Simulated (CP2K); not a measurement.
**IPEA1-xTB run of GeSbH4F (SMILES [F][GeH2][SbH2])**

What is the energy change on altering one bond length of GeSbH4F at IPEA1-xTB? 

The calculation is run with CP2K 2026.2.

2 further runs of the same task are left out: 2 set aside as unsound or not needed.

## 1. The molecule

GeSbH4F has 7 atoms, charge 0, and is taken as a singlet. As SMILES, `[F][GeH2][SbH2]`. Geometry: a GFN2-xTB relaxation, a rough one for these elements and not checked as a minimum. This is one conformer, not always the lowest.

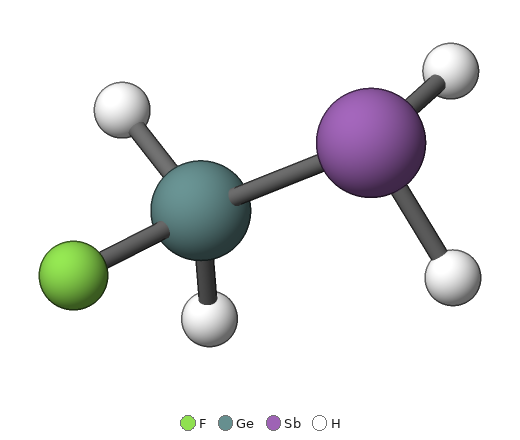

Viewed from a chosen angle; fluorine green, germanium teal, antimony purple, hydrogen white.

## 2. Energy and forces at IPEA1-xTB

molecule.xyz

```xyz
7

F     -1.847890     1.204470    -0.547480
Ge    -0.580550    -0.056370    -0.579520
Sb     1.307020     0.834580     0.951550
H     -1.501490    -1.252310    -0.321440
H     -0.393020    -0.089360    -2.101650
H      0.742070    -0.186400     2.186380
H      2.273860    -0.454620     0.412150
```

run.inp

```
&GLOBAL
    PROJECT run
    RUN_TYPE ENERGY_FORCE
    PRINT_LEVEL MEDIUM
&END GLOBAL

&FORCE_EVAL
    METHOD Quickstep
    &DFT
        # Quickstep
        &QS
            METHOD XTB
            EPS_DEFAULT 1.0E-10
            &XTB
                GFN_TYPE TBLITE
                &TBLITE
                    METHOD IPEA1
                &END TBLITE
                CHECK_ATOMIC_CHARGES F
            &END XTB
        &END QS
        # isolated system
        &POISSON
            PERIODIC NONE
            POISSON_SOLVER ANALYTIC
        &END POISSON
        &SCF
            SCF_GUESS ATOMIC
            EPS_SCF 1.0E-06
            MAX_SCF 150
            ADDED_MOS 2
            &DIAGONALIZATION
                ALGORITHM STANDARD
            &END DIAGONALIZATION
            &MIXING
                METHOD DIRECT_P_MIXING
                ALPHA 0.4
            &END MIXING
            &SMEAR ON
                METHOD FERMI_DIRAC
                ELECTRONIC_TEMPERATURE [K] 300
            &END SMEAR
        &END SCF
        # extra output
        &PRINT
            &MOMENTS
                PERIODIC F
                REFERENCE COM
                MAX_MOMENT 1
            &END MOMENTS
            &MO ON
                ENERGIES T
                OCCUPATION_NUMBERS T
                NDIGITS 6
                &EACH
                    QS_SCF 0
                &END EACH
                ADD_LAST NUMERIC
            &END MO
            &HIRSHFELD OFF
            &END HIRSHFELD
        &END PRINT
    &END DFT
    # structure
    &SUBSYS
        # box in angstrom
        &CELL
            ABC 16.1 14.5 16.3
            PERIODIC NONE
        &END CELL
        &TOPOLOGY
            COORD_FILE_NAME molecule.xyz
            COORD_FILE_FORMAT XYZ
            &CENTER_COORDINATES
            &END CENTER_COORDINATES
        &END TOPOLOGY
    &END SUBSYS
    # extra output
    &PRINT
        &FORCES ON
        &END FORCES
    &END PRINT
&END FORCE_EVAL
```

The run is started by

```sh
$ OMP_NUM_THREADS=1 cp2k.psmp -i run.inp -o run.out
```

Standard output:

```text
CP2K| version string:                                       CP2K version 2026.2
[...]
 GLOBAL| Method name                                                        CP2K
[...]
 GLOBAL| Run type                                                   ENERGY_FORCE
[...]
                             - Atoms:                                          7
[...]
                             - Spherical basis functions:                     31
[...]
 Number of electrons:                                                         20
[...]
  *** SCF run converged in    17 steps ***
[...]
  Fermi energy:                                                -0.30739946729511
[...]
 TB_DIPOLE| Moment [Debye]          4.91323833      -0.42456507       2.74657815
 TB_DIPOLE| Derivative [a.u.]       0.00000000       0.00000000       0.00000000
[...]
 ENERGY| Total FORCE_EVAL ( QS ) energy [hartree]            -12.437977583754192
 FORCES| Atomic forces [hartree/bohr]
 FORCES|   Atom     x               y               z               |f|
 FORCES|      1 -1.62195044E-03  7.14251989E-03  4.52708463E-03   8.61050573E-03
 FORCES|      2  2.31570812E-03 -8.32023192E-03 -8.94616626E-03   1.24347358E-02
 FORCES|      3 -1.56824296E-02 -3.17098121E-02 -9.81949888E-03   3.67133945E-02
 FORCES|      4  1.69129847E-02  1.28211991E-02 -8.80249584E-04   2.12416345E-02
 FORCES|      5  1.95869601E-03 -1.77384918E-03  2.10473517E-02   2.12125917E-02
 FORCES|      6  2.90520806E-03  9.97348579E-03 -9.83268175E-03   1.43035759E-02
 FORCES|      7 -6.78821691E-03  1.18666884E-02  3.90416012E-03   1.42176175E-02
 FORCES| Sum     2.08166817E-17 -5.20417043E-17 -2.60208521E-18
 FORCES| Total atomic force                                       5.61109978E-17
[...]
```

Run time: 0.97 s. Hardware: 1 thread of Intel Xeon 6975P-C (Granite Rapids), shared host; peak memory 0.19 GiB.

## 3. The distorted shape

molecule.xyz

```xyz
7

F     -2.225383     1.026290    -0.853677
Ge    -0.958043    -0.234550    -0.885717
Sb     1.307020     0.834580     0.951550
H     -1.878983    -1.430490    -0.627637
H     -0.770513    -0.267540    -2.407847
H      0.742070    -0.186400     2.186380
H      2.273860    -0.454620     0.412150
```

run.inp

```
&global
  project_name run
  run_type ENERGY_FORCE
  print_level MEDIUM
&end
&force_eval
  method Quickstep
  &dft
    charge 0
    multiplicity 1
    &qs
      method XTB
      eps_default 1.0E-10
      &xtb
        gfn_type TBLITE
        &tblite
          method IPEA1
        &end
        check_atomic_charges F
      &end
    &end
    &poisson
      periodic NONE
      poisson_solver ANALYTIC
    &end
    &scf
      scf_guess ATOMIC
      eps_scf 1.0E-06
      max_scf 150
      added_mos 2
      &diagonalization
        algorithm STANDARD
      &end
      &mixing
        method DIRECT_P_MIXING
        alpha 0.4
      &end
      &smear ON
        method FERMI_DIRAC
        electronic_temperature [K] 300
      &end
    &end
    &print
      &moments
        periodic F
        reference COM
        max_moment 1
      &end
      &mo ON
        energies T
        occupation_numbers T
        ndigits 6
        &each
          qs_scf 0
        &end
        add_last NUMERIC
      &end
      &hirshfeld OFF
      &end
    &end
  &end
  &subsys
    &cell
      abc [angstrom] 16.5 14.5 16.6
      periodic NONE
    &end
    &topology
      coord_file_name molecule.xyz
      coord_file_format XYZ
      &center_coordinates
      &end
    &end
  &end
  &print
    &forces ON
    &end
  &end
&end
```

The run is started by

```sh
$ OMP_NUM_THREADS=1 cp2k.psmp -i run.inp -o run.out
```

Standard output:

```text
CP2K| version string:                                       CP2K version 2026.2
[...]
 GLOBAL| Method name                                                        CP2K
[...]
 GLOBAL| Run type                                                   ENERGY_FORCE
[...]
                             - Atoms:                                          7
[...]
                             - Spherical basis functions:                     31
[...]
 Number of electrons:                                                         20
[...]
  *** SCF run converged in    19 steps ***
[...]
  Fermi energy:                                                -0.35813126121800
[...]
 TB_DIPOLE| Moment [Debye]          5.19914534      -0.10053091       3.00715324
 TB_DIPOLE| Derivative [a.u.]       0.00000000       0.00000000       0.00000000
[...]
 ENERGY| Total FORCE_EVAL ( QS ) energy [hartree]            -12.382010500622011
 FORCES| Atomic forces [hartree/bohr]
 FORCES|   Atom     x               y               z               |f|
 FORCES|      1 -6.23243470E-04  7.74761409E-03  5.13103056E-03   9.31350799E-03
 FORCES|      2  3.06160320E-02  3.71154936E-03  1.41730592E-02   3.39410168E-02
 FORCES|      3 -4.59999388E-02 -4.56335484E-02 -3.39622842E-02   7.31563522E-02
 FORCES|      4  1.71780398E-02  1.27943994E-02  1.08074483E-03   2.14464383E-02
 FORCES|      5  3.61967219E-03 -6.72045064E-04  2.09782935E-02   2.12988843E-02
 FORCES|      6  2.64059458E-03  9.82244306E-03 -1.12721680E-02   1.51827171E-02
 FORCES|      7 -7.43115627E-03  1.22295876E-02  3.87132411E-03   1.48247107E-02
 FORCES| Sum     9.62771529E-17  1.21430643E-17 -8.28330460E-17
 FORCES| Total atomic force                                       1.27585492E-16
[...]
```

Run time: 1.1 s. Hardware: 1 thread of Intel Xeon 6975P-C (Granite Rapids), shared host; peak memory 0.19 GiB.

## 4. Outcome

Level: IPEA1-xTB.

| quantity | value |
| --- | --- |
| first shape: total energy | -12.43798 Eh |
| first shape: dipole moment (from atomic charges alone) | 5.64 D |
| first shape: HOMO energy | -12.62 eV |
| first shape: LUMO energy | -7.47 eV |
| first shape: HOMO–LUMO gap | 5.16 eV |
| first shape: largest force on an atom | 1.888 eV/Å |
| distorted shape: total energy | -12.38201 Eh |
| distorted shape: dipole moment (from atomic charges alone) | 6.01 D |
| distorted shape: HOMO energy | -12.30 eV |
| distorted shape: LUMO energy | -8.85 eV |
| distorted shape: HOMO–LUMO gap | 3.45 eV |
| distorted shape: largest force on an atom | 3.762 eV/Å |
| energy change with the Ge2–Sb3 bond stretched from 2.589 to 3.106 Å | 1.523 eV |

With the Ge2–Sb3 bond stretched from 2.589 to 3.106 Å the energy rises by 1.52 eV (35 kcal/mol). The first shape isn't relaxed at this level, so the change isn't measured from a minimum. The largest force (first shape) is 1.89 eV/Å: the shape isn't a stationary point for this species at this level. The dipole (first shape) comes from point charges on the atoms alone, without atomic dipoles, so it is partial. The dipole (distorted shape) comes from point charges on the atoms alone, without atomic dipoles, so it is partial.
